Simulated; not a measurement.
## Electronic structure of CH$_{3}$F$_{3}$GeO (SMILES FC(F)(F)[O][GeH3]) in real space

The calculation's input:

```
crystal:
  periodic: [false, false, false]
  atoms:
    - {symbol: F, position_ang: [2.205826, -0.338307, -1.242812]}
    - {symbol: C, position_ang: [0.927917, -0.411026, -0.885312]}
    - {symbol: F, position_ang: [0.210764, 0.285506, -1.794513]}
    - {symbol: F, position_ang: [0.545799, -1.694127, -1.015640]}
    - {symbol: O, position_ang: [0.768316, 0.044450, 0.342448]}
    - {symbol: Ge, position_ang: [-0.873638, 0.446678, 1.015125]}
    - {symbol: H, position_ang: [-1.260975, 1.821166, 0.465898]}
    - {symbol: H, position_ang: [-1.837779, -0.659745, 0.581103]}
    - {symbol: H, position_ang: [-0.597829, 0.459206, 2.516605]}
basis:
  gaussian: {orbitals: def2-TZVPP}
hamiltonian: {xc: pbe0, dispersion: d4}
output: {orbitals: {seedname: orbitals}}
```

Command:

```sh
dft run in.yaml --threads 4 --pin off --events-out ev --progress --plain --max-ram 10444MiB
```

Geometry: PBE0-D4/def2-TZVP.

Computed with RKS PBE0-D4/def2-TZVPP.

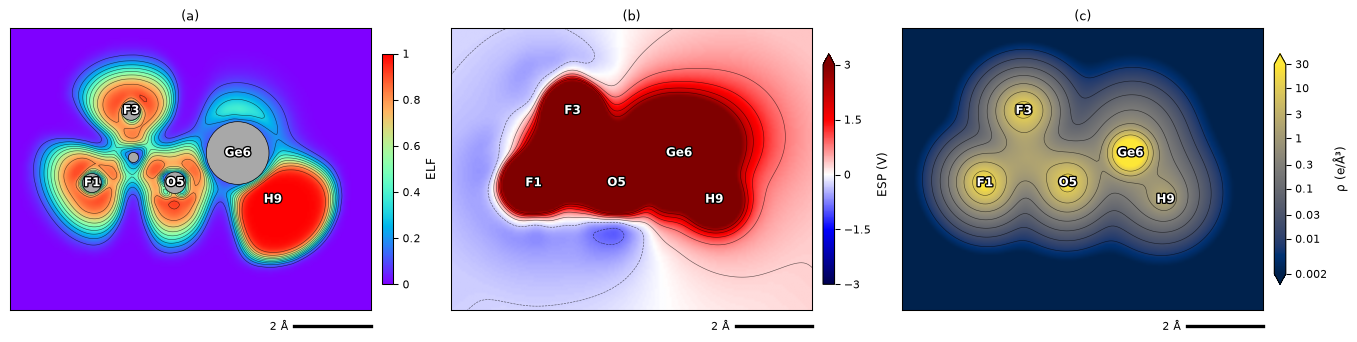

Figure 1. (a) ELF; (b) molecular electrostatic potential; (c) electron density on the plane of atoms O5, Ge6 and H9. Grey discs cover the atomic cores in the ELF map.

Question: Read the bonding off the picture.

Answer: Atoms in the plane: F, O, Ge and H. Ge–O (1.82 Å): ρ at the midpoint is about 0.88 e/Å³; the ELF peaks at about 0.85 in the valence shell of O, 0.6 Å from its nucleus, and is about 0.30 at the midpoint. Ge–H (1.53 Å): the density is about 1.1 e/Å³ at the midpoint; the ELF climbs to about 1 towards the hydrogen. The ELF also peaks beside O5, F1 and F3, away from the bonds: lone-pair regions. In this plane, outside the dense part of the molecule, the potential is most negative (−1.0 V) near O5.

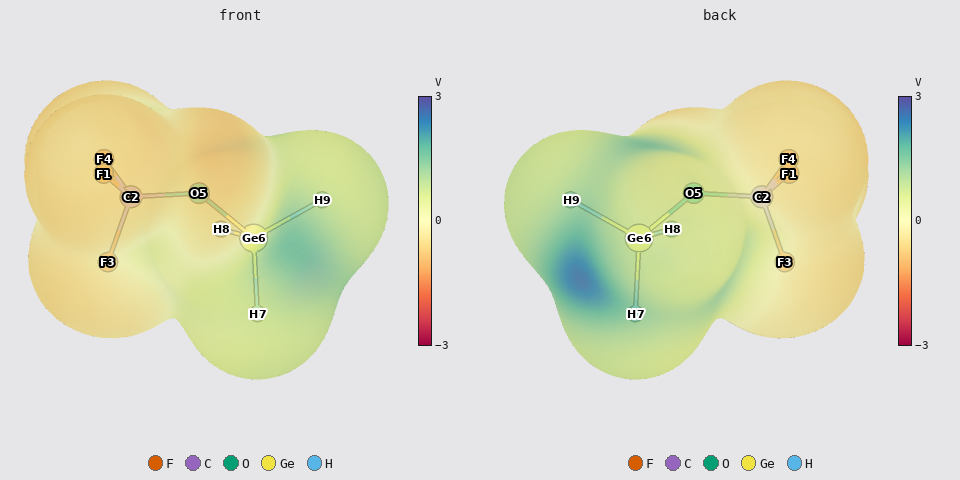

Figure 2. The molecular electrostatic potential painted on the density surface at 0.002 e/bohr³, seen from the front and from behind; red is negative and blue positive.

Question: Where is the surface potential most negative and most positive?

Answer: The most negative region (about −0.8 V, or −18 kcal/mol for a unit charge) lies over O5, the most positive (about +2.4 V, or +55 kcal/mol for a unit charge) over Ge6.

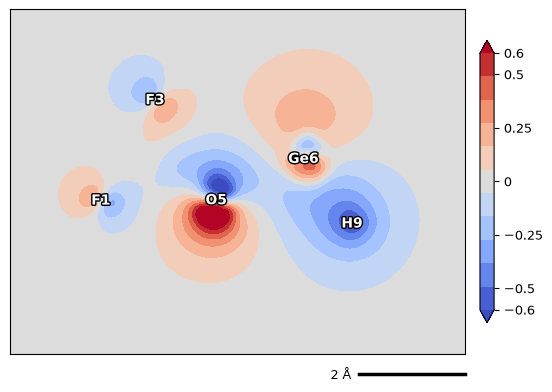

Figure 3. The HOMO−1 on the plane of atoms O5, Ge6 and H9 (values in Å⁻³ᐟ²; the overall sign is arbitrary).

Question: Describe this orbital and give its energy.

Answer: Its weight (Hirshfeld) is mainly on Ge6 (about 30 %), O5 (about 25 %), H9 (about 15 %) and H8 (about 15 %). Its energy is −10.17 eV.

The PBE0-D4/def2-TZVPP single point behind this (9 atoms in its input) took 3.6 s (wall time) on 4 threads of Arm Neoverse V1. The host was shared, so the time is rough. The program was a development build.
